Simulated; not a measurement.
Geometry relaxation of CH$_{6}$AlFS

System: CH$_{6}$AlFS.
Method: RKS r2SCAN-D4/def2-SVP.

The input holds or restrains some coordinates. Figures and captions count atoms from 1; the log counts them from 0 in places.

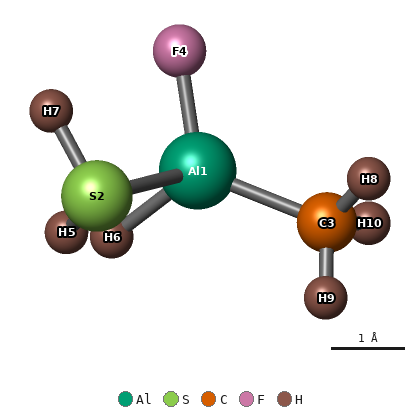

The starting structure (ball-and-stick view, seen at a tilt; atoms are numbered from 1 in the order of the input). Sticks mark near contacts.

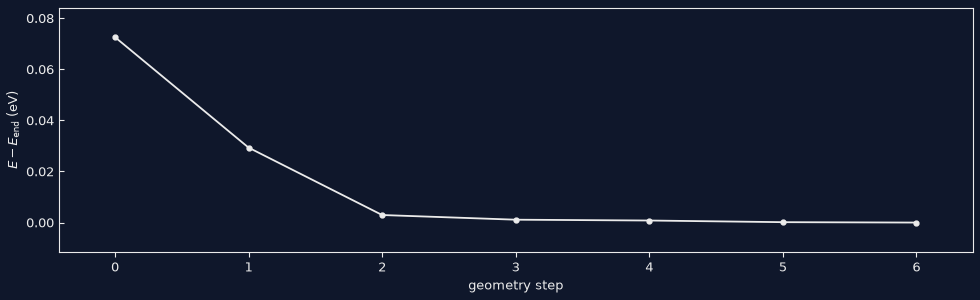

Progress of the restrained relaxation, step by step (the first geometry is step 0 here and step 1 in the log).

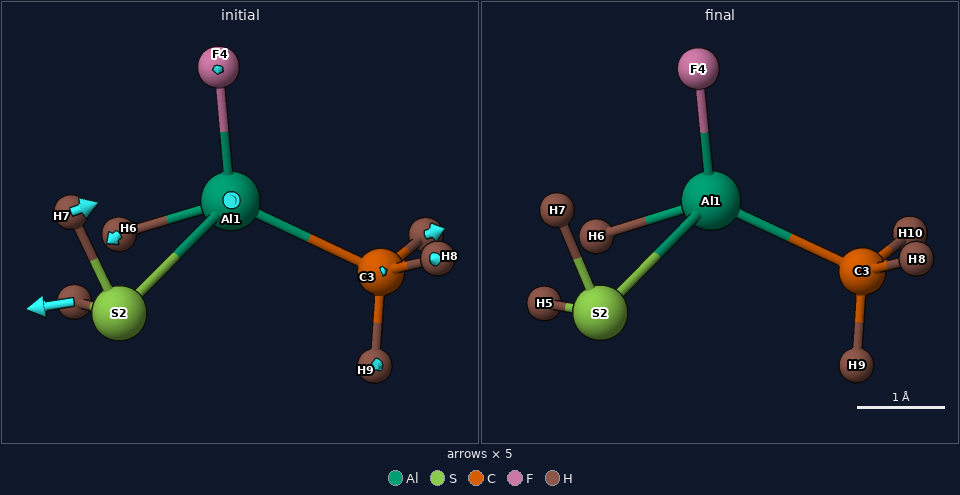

Before (left) and after (right) the restrained relaxation, at one scale (ball-and-stick view, seen at a tilt). The teal arrows give the displacements, magnified 5 times. Over 6 geometry steps the energy falls by 0.073 eV. The largest force component goes from 1.6 to 0.018 eV/Å. H5 moves most after the best rigid fit: 0.12 Å. Largest moves by element: H 0.12 Å, Al 0.05 Å, F 0.02 Å, C 0.02 Å, S 0.01 Å. Among the contacts that change: S2–H5 1.314 → 1.376 Å, Al1–S2 2.579 → 2.608 Å. Among the angles that change: Al1–S2–H5 60.1° → 64.1°, S2–Al1–F4 98.7° → 96.2°, C3–Al1–H6 120.9° → 123.2°. (Atoms are counted from 1 in the order of the input.)

The input and output of the run follow.

## Input
```yaml
crystal:
  periodic: [false, false, false]
  atoms:
    - { symbol: Al, position_ang: [0.036381, -0.240247, 0.581235] }
    - { symbol: S, position_ang: [1.772546, 1.168087, -0.705235] }
    - { symbol: C, position_ang: [-1.571223, -0.407051, -0.49187] }
    - { symbol: F, position_ang: [0.027568, 0.623752, 2.022889] }
    - { symbol: H, position_ang: [2.075758, -0.050088, -0.31828] }
    - { symbol: H, position_ang: [1.20312, -1.437844, 0.573119] }
    - { symbol: H, position_ang: [2.192738, 1.67809, 0.476877] }
    - { symbol: H, position_ang: [-2.103087, 0.555205, -0.579072] }
    - { symbol: H, position_ang: [-1.35573, -0.762042, -1.51359] }
    - { symbol: H, position_ang: [-2.278068, -1.127868, -0.046073] }
basis:
  gaussian: { orbitals: def2-SVP }
hamiltonian:
  xc: r2scan
  dispersion: d4
output:
  forces: true
relax:
  f_tol: 0.02
  max_steps: 50
  escape_saddle: false
  constraints: [{ distance: [0, 5] }, { distance: [4, 5] }]
scf:
  lower_state_search: "off"
```

Launch command:
```bash
dft run input.yaml --threads 1 --pin off --max-ram 2560MiB --backend cpu --events-out ev --progress --plain --runs-dir out
```

## Output
```
The last accepted step is kept in [file] (removed where the run ends without a failure and the disk answers)
Engine: dft, aarch64-unknown-linux-gnu
Functional definition: r2SCAN
  parameter k0 = 0.174
  parameter k1 = 0.065
  parameter a1 = 4.9479
  exchange = r2scan_x(k0 = k0, k1 = k1, a1 = a1)
  correlation = r2scan_c
these checks for a lower state are left out or cut short: stability, starts, cluster_reference, orbital_swaps, neighbouring_geometries, increment
1052 factors; their error is unknown
mean field evaluation 1: about -21266.4449 eV, gradient 6.0e1 eV
mean field evaluation 2: about -21254.5654 eV, gradient 9.3e1 eV
mean field evaluation 4: about -21274.3995 eV, gradient 6.0e0 eV
mean field evaluation 8: about -21274.4809 eV, gradient 7.7e-2 eV
mean field evaluation 16: about -21274.4267 eV, gradient 5.2e-4 eV
mean field -21274.42674768 eV, -781.8207626528 hartree, gradient 3.5e-6 eV, S^2 0.000000; 0 other end points of the search recorded, 0 dependent functions left out
the calculation of the forces begins
reference -21274.42675907 eV, -781.8207630714 hartree; 25, 25 occupied and 69, 69 virtual orbitals, 1052 factors
relax step   1: F+E_penalty+E_count = -21274.47204346 eV  Δ(F+E_penalty+E_count) = +0.000e0 eV  max|allowed force component| = 1.581e0 eV/Å  Δτ_max = 0.0000 Å  (16 SCF iters, accepted)
  distance Al 0 - H 5 held at 1.672000 Å   reaction = +6.6780e-1 eV/Å
  distance H 4 - H 5 held at 1.866000 Å   reaction = +3.8574e-1 eV/Å
these checks for a lower state are left out or cut short: stability, starts, cluster_reference, orbital_swaps, neighbouring_geometries, increment
1052 factors; their error is unknown
mean field -21274.46997550 eV, -781.8223512459 hartree, gradient 2.3e-6 eV, S^2 0.000000; 0 other end points of the search recorded, 0 dependent functions left out
the calculation of the forces begins
reference -21274.46998688 eV, -781.8223516641 hartree; 25, 25 occupied and 69, 69 virtual orbitals, 1052 factors
relax step   2: F+E_penalty+E_count = -21274.51530100 eV  Δ(F+E_penalty+E_count) = -4.326e-2 eV  max|allowed force component| = 2.360e-1 eV/Å  Δτ_max = 0.1918 Å  (18 SCF iters, accepted)
  distance Al 0 - H 5 held at 1.672000 Å   reaction = +7.2001e-1 eV/Å
  distance H 4 - H 5 held at 1.866000 Å   reaction = -4.4948e-1 eV/Å
these checks for a lower state are left out or cut short: stability, starts, cluster_reference, orbital_swaps, neighbouring_geometries, increment
1052 factors; their error is unknown
mean field evaluation 32: about -21274.4964 eV, gradient 4.8e-4 eV
mean field -21274.49636710 eV, -781.8233211195 hartree, gradient 1.8e-6 eV, S^2 0.000000; 0 other end points of the search recorded, 0 dependent functions left out
the calculation of the forces begins
reference -21274.49637851 eV, -781.8233215386 hartree; 25, 25 occupied and 69, 69 virtual orbitals, 1052 factors
relax step   3: F+E_penalty+E_count = -21274.54169212 eV  Δ(F+E_penalty+E_count) = -2.639e-2 eV  max|allowed force component| = 1.831e-1 eV/Å  Δτ_max = 0.0966 Å  (19 SCF iters, accepted)
  distance Al 0 - H 5 held at 1.672000 Å   reaction = +6.5196e-1 eV/Å
  distance H 4 - H 5 held at 1.866000 Å   reaction = -2.5616e-1 eV/Å
these checks for a lower state are left out or cut short: stability, starts, cluster_reference, orbital_swaps, neighbouring_geometries, increment
1052 factors; their error is unknown
mean field -21274.49822012 eV, -781.8233892167 hartree, gradient 1.4e-6 eV, S^2 0.000000; 0 other end points of the search recorded, 0 dependent functions left out
the calculation of the forces begins
reference -21274.49823152 eV, -781.8233896355 hartree; 25, 25 occupied and 69, 69 virtual orbitals, 1052 factors
relax step   4: F+E_penalty+E_count = -21274.54352508 eV  Δ(F+E_penalty+E_count) = -1.833e-3 eV  max|allowed force component| = 1.266e-1 eV/Å  Δτ_max = 0.0296 Å  (20 SCF iters, accepted)
  distance Al 0 - H 5 held at 1.672000 Å   reaction = +6.5815e-1 eV/Å
  distance H 4 - H 5 held at 1.866000 Å   reaction = -2.6139e-1 eV/Å
these checks for a lower state are left out or cut short: stability, starts, cluster_reference, orbital_swaps, neighbouring_geometries, increment
1052 factors; their error is unknown
mean field -21274.49855685 eV, -781.8234015910 hartree, gradient 1.4e-6 eV, S^2 0.000000; 0 other end points of the search recorded, 0 dependent functions left out
the calculation of the forces begins
reference -21274.49856824 eV, -781.8234020099 hartree; 25, 25 occupied and 69, 69 virtual orbitals, 1052 factors
relax step   5: F+E_penalty+E_count = -21274.54384525 eV  Δ(F+E_penalty+E_count) = -3.202e-4 eV  max|allowed force component| = 1.083e-1 eV/Å  Δτ_max = 0.0066 Å  (13 SCF iters, accepted)
  distance Al 0 - H 5 held at 1.672000 Å   reaction = +6.6823e-1 eV/Å
  distance H 4 - H 5 held at 1.866000 Å   reaction = -2.7104e-1 eV/Å
these checks for a lower state are left out or cut short: stability, starts, cluster_reference, orbital_swaps, neighbouring_geometries, increment
1052 factors; their error is unknown
mean field -21274.49924663 eV, -781.8234269402 hartree, gradient 1.4e-6 eV, S^2 0.000000; 0 other end points of the search recorded, 0 dependent functions left out
the calculation of the forces begins
reference -21274.49925803 eV, -781.8234273590 hartree; 25, 25 occupied and 69, 69 virtual orbitals, 1052 factors
relax step   6: F+E_penalty+E_count = -21274.54449187 eV  Δ(F+E_penalty+E_count) = -6.466e-4 eV  max|allowed force component| = 2.622e-2 eV/Å  Δτ_max = 0.0178 Å  (20 SCF iters, accepted)
  distance Al 0 - H 5 held at 1.672000 Å   reaction = +7.0054e-1 eV/Å
  distance H 4 - H 5 held at 1.866000 Å   reaction = -2.8533e-1 eV/Å
these checks for a lower state are left out or cut short: stability, starts, cluster_reference, orbital_swaps, neighbouring_geometries, increment
1052 factors; their error is unknown
mean field -21274.49939992 eV, -781.8234325734 hartree, gradient 1.4e-6 eV, S^2 0.000000; 0 other end points of the search recorded, 0 dependent functions left out
the calculation of the forces begins
reference -21274.49941132 eV, -781.8234329923 hartree; 25, 25 occupied and 69, 69 virtual orbitals, 1052 factors
relax step   7: F+E_penalty+E_count = -21274.54464389 eV  Δ(F+E_penalty+E_count) = -1.520e-4 eV  max|allowed force component| = 1.756e-2 eV/Å  Δτ_max = 0.0108 Å  (20 SCF iters, accepted)
  distance Al 0 - H 5 held at 1.672000 Å   reaction = +7.0812e-1 eV/Å
  distance H 4 - H 5 held at 1.866000 Å   reaction = -2.8305e-1 eV/Å
Total energy: -21274.54465529 eV, -781.8250956775 hartree
Atom 0 at     0.022601    -0.285051     0.590912 Å, force     0.522011    -0.491478    -0.032448 eV/Å
Atom 1 at     1.759899     1.167809    -0.701448 Å, force     0.006814    -0.017556     0.006469 eV/Å
Atom 2 at    -1.588290    -0.406850    -0.488617 Å, force    -0.003348     0.000364    -0.001161 eV/Å
Atom 3 at     0.034711     0.629211     2.004533 Å, force    -0.003289     0.005922     0.009994 eV/Å
Atom 4 at     2.190003    -0.079957    -0.313562 Å, force     0.133710     0.217250    -0.130484 eV/Å
Atom 5 at     1.239291    -1.431288     0.553622 Å, force    -0.649529     0.277358     0.146863 eV/Å
Atom 6 at     2.126071     1.706413     0.485724 Å, force    -0.004548     0.000517    -0.002377 eV/Å
Atom 7 at    -2.081975     0.575065    -0.582425 Å, force    -0.004183     0.000118    -0.002507 eV/Å
Atom 8 at    -1.379102    -0.776496    -1.506864 Å, force    -0.001291     0.003918     0.003287 eV/Å
Atom 9 at    -2.323205    -1.098862    -0.041875 Å, force     0.003651     0.003586     0.002365 eV/Å
Dipole moment:     0.292442     0.156659    -0.336457 e Å
Checks for a lower state left out: stability, starts, cluster_reference, orbital_swaps, neighbouring_geometries, increment
```

## Trajectory as extended XYZ (Å, eV, eV/Å), 7 frames, from step=1 to step=7
```
10
Properties=species:S:1:pos:R:3:forces:R:3 step=1 energy=-21274.47204
Al    0.0364   -0.2402    0.5812    0.2732  -0.7776   0.1399
S     1.7725    1.1681   -0.7052   -0.4260   1.5813  -0.4353
C    -1.5712   -0.4071   -0.4919   -0.0302   0.1175  -0.0640
F     0.0276    0.6238    2.0229    0.0223   0.1177   0.0138
H     2.0758   -0.0501   -0.3183    0.7156  -1.4548   0.2996
H     1.2031   -1.4378    0.5731   -0.5407   0.4046   0.0643
H     2.1927    1.6781    0.4769   -0.0149   0.0256  -0.0169
H    -2.1031    0.5552   -0.5791   -0.0212   0.0029  -0.0143
H    -1.3557   -0.7620   -1.5136    0.0000  -0.0071  -0.0128
H    -2.2781   -1.1279   -0.0461    0.0220  -0.0100   0.0256
10
Properties=species:S:1:pos:R:3:forces:R:3 step=2 energy=-21274.51530
Al   -0.0046   -0.2891    0.6097    0.7692  -0.2624  -0.0772
S     1.7243    1.1376   -0.6607    0.2360   0.0641  -0.1431
C    -1.6025   -0.4058   -0.4900   -0.0382  -0.0533   0.0690
F     0.0389    0.6868    1.9871   -0.0951  -0.1529   0.0011
H     2.2612   -0.0883   -0.3490    0.0168   0.3579  -0.1649
H     1.2535   -1.3877    0.5331   -0.8162   0.0664   0.3108
H     2.1501    1.6664    0.5112   -0.0523  -0.0024  -0.0078
H    -2.1234    0.5626   -0.5777    0.0212  -0.0017   0.0332
H    -1.3797   -0.7593   -1.5112    0.0186  -0.0139   0.0177
H    -2.3178   -1.1233   -0.0525   -0.0599  -0.0017  -0.0387
10
Properties=species:S:1:pos:R:3:forces:R:3 step=3 energy=-21274.54169
Al    0.0261   -0.2694    0.6045    0.4315  -0.4361   0.1402
S     1.7420    1.1662   -0.7130   -0.0101   0.0225   0.0242
C    -1.5758   -0.3982   -0.4891   -0.0009  -0.0101   0.0008
F     0.0084    0.6230    2.0401    0.0337  -0.0694  -0.1831
H     2.1646   -0.0905   -0.3486    0.1470   0.1899  -0.1137
H     1.2380   -1.4209    0.5752   -0.6286   0.2961   0.1350
H     2.1383    1.6843    0.4738    0.0218   0.0050  -0.0088
H    -2.0907    0.5727   -0.5839    0.0140   0.0014   0.0107
H    -1.3516   -0.7591   -1.5073   -0.0029  -0.0007  -0.0043
H    -2.2992   -1.1081   -0.0516   -0.0056   0.0014  -0.0011
10
Properties=species:S:1:pos:R:3:forces:R:3 step=4 energy=-21274.54353
Al    0.0225   -0.2788    0.5991    0.4853  -0.3894   0.1117
S     1.7433    1.1698   -0.7001    0.0101   0.0387  -0.0124
C    -1.5825   -0.4037   -0.4898   -0.0041  -0.0123   0.0046
F     0.0252    0.6360    2.0195    0.0013  -0.0878  -0.1266
H     2.1684   -0.0839   -0.3341    0.1591   0.1638  -0.1203
H     1.2371   -1.4274    0.5657   -0.6452   0.2838   0.1435
H     2.1496    1.6922    0.4815   -0.0112   0.0016  -0.0064
H    -2.0916    0.5704   -0.5828    0.0111   0.0023   0.0098
H    -1.3630   -0.7655   -1.5087   -0.0021  -0.0018  -0.0003
H    -2.3090   -1.1092   -0.0503   -0.0044   0.0012  -0.0037
10
Properties=species:S:1:pos:R:3:forces:R:3 step=5 energy=-21274.54385
Al    0.0215   -0.2796    0.5981    0.4998  -0.4034   0.0910
S     1.7461    1.1695   -0.6995    0.0144   0.0183  -0.0105
C    -1.5843   -0.4046   -0.4896   -0.0037  -0.0106   0.0035
F     0.0259    0.6353    2.0174   -0.0013  -0.0757  -0.1083
H     2.1744   -0.0834   -0.3315    0.1474   0.1854  -0.1252
H     1.2375   -1.4266    0.5630   -0.6485   0.2787   0.1469
H     2.1479    1.6944    0.4823   -0.0106   0.0025  -0.0030
H    -2.0908    0.5708   -0.5827    0.0069   0.0028   0.0071
H    -1.3661   -0.7677   -1.5083   -0.0018  -0.0003   0.0009
H    -2.3121   -1.1081   -0.0492   -0.0025   0.0023  -0.0023
10
Properties=species:S:1:pos:R:3:forces:R:3 step=6 energy=-21274.54449
Al    0.0209   -0.2828    0.5933    0.5256  -0.4683   0.0044
S     1.7566    1.1690   -0.7002    0.0129  -0.0225   0.0031
C    -1.5881   -0.4070   -0.4888   -0.0035  -0.0018  -0.0013
F     0.0307    0.6310    2.0091   -0.0047  -0.0180  -0.0262
H     2.1875   -0.0810   -0.3197    0.1289   0.2229  -0.1330
H     1.2384   -1.4282    0.5556   -0.6503   0.2750   0.1490
H     2.1363    1.7030    0.4847   -0.0074   0.0019  -0.0002
H    -2.0852    0.5731   -0.5823   -0.0044   0.0017  -0.0019
H    -1.3758   -0.7746   -1.5072   -0.0013   0.0042   0.0040
H    -2.3213   -1.1025   -0.0445    0.0042   0.0049   0.0021
10
Properties=species:S:1:pos:R:3:forces:R:3 step=7 energy=-21274.54464
Al    0.0226   -0.2851    0.5909    0.5220  -0.4915  -0.0324
S     1.7599    1.1678   -0.7014    0.0068  -0.0176   0.0065
C    -1.5883   -0.4068   -0.4886   -0.0033   0.0004  -0.0012
F     0.0347    0.6292    2.0045   -0.0033   0.0059   0.0100
H     2.1900   -0.0800   -0.3136    0.1337   0.2172  -0.1305
H     1.2393   -1.4313    0.5536   -0.6495   0.2774   0.1469
H     2.1261    1.7064    0.4857   -0.0045   0.0005  -0.0024
H    -2.0820    0.5751   -0.5824   -0.0042   0.0001  -0.0025
H    -1.3791   -0.7765   -1.5069   -0.0013   0.0039   0.0033
H    -2.3232   -1.0989   -0.0419    0.0037   0.0036   0.0024
```

## Results in brief

| quantity | value |
| --- | --- |
| outcome | converged under the restraints of the input |
| total energy | −21274.5447 eV |
| mean-field energy | −21274.4994 eV |
| largest force (length of the vector) at the end, held atoms and coordinates included | 0.721 eV/Å |
| hardware | 1 thread of Arm Neoverse V2, 24 GiB of memory available, shared host |
| wall time | 24 s |
| peak memory | 0.14 GiB |
